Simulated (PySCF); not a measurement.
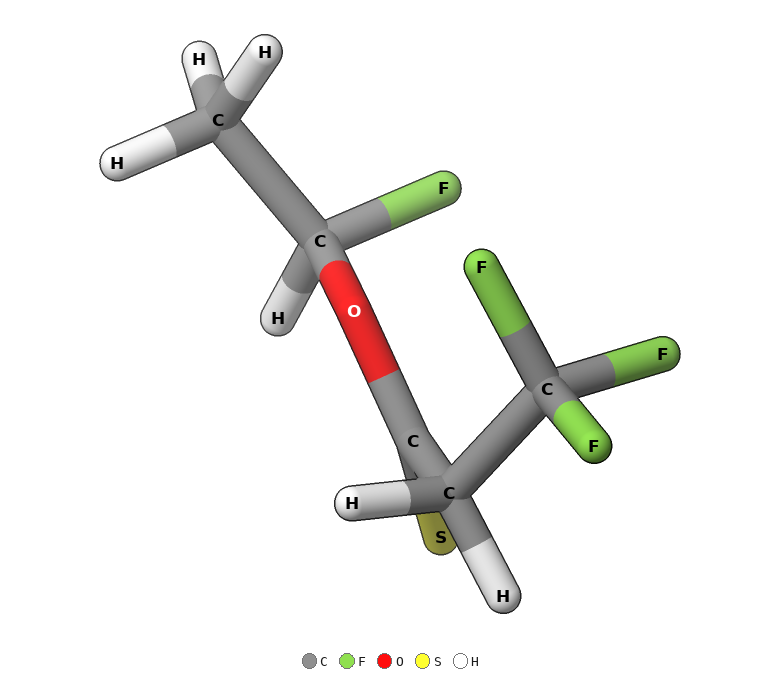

The geometry was computed by an optimisation with GFN2-xTB. No frequency run is at hand to confirm it as a minimum. Properties computed with PBE0/pcSseg-1, gas phase (PySCF 2.14.0).

Predict the main results.

The species is C₅H₆F₄OS (`C[C@@H](F)OC(=S)CC(F)(F)F`).
- dipole moment: 3.31 D
- HOMO energy (Kohn–Sham orbital): −7.14 eV
- LUMO energy (Kohn–Sham orbital): −2.07 eV
- HOMO–LUMO gap: 5.07 eV

Timing: the PBE0/pcSseg-1 NMR shielding run behind this (17 atoms in its input) needed 43 s on one thread (processor not recorded).
